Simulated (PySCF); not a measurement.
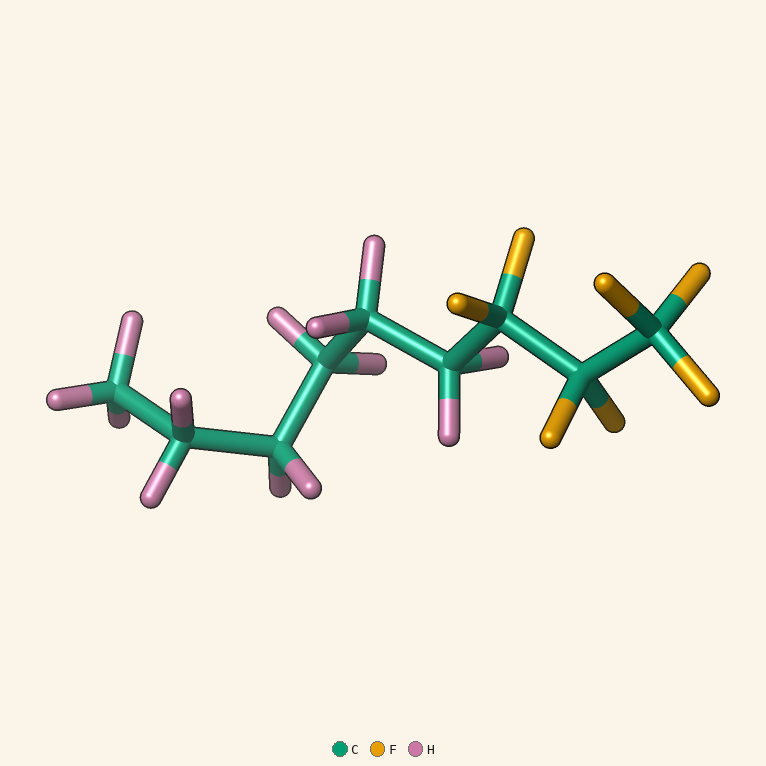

Geometry: a frame of a GFN2-xTB molecular-dynamics simulation, not a minimum. Method: B3LYP/def2-SVP, gas phase (PySCF 2.14.0). Excitations: vertical, Tamm–Dancoff approximation.

Q: What is the LUMO energy (Kohn–Sham orbital)?

A: 0.55 eV.

Q: Estimate the lowest vertical singlet excitation.

A: 8.33 eV.

Q: What is the HOMO energy (Kohn–Sham orbital)?

A: −8.66 eV.

Q: Estimate the dipole moment.

A: 3.08 D.

The PySCF run behind this (29 atoms in its input) took 21 s (wall time) on one thread of AMD EPYC 7R13, with a peak memory of 0.55 GiB. The host was shared with other jobs.
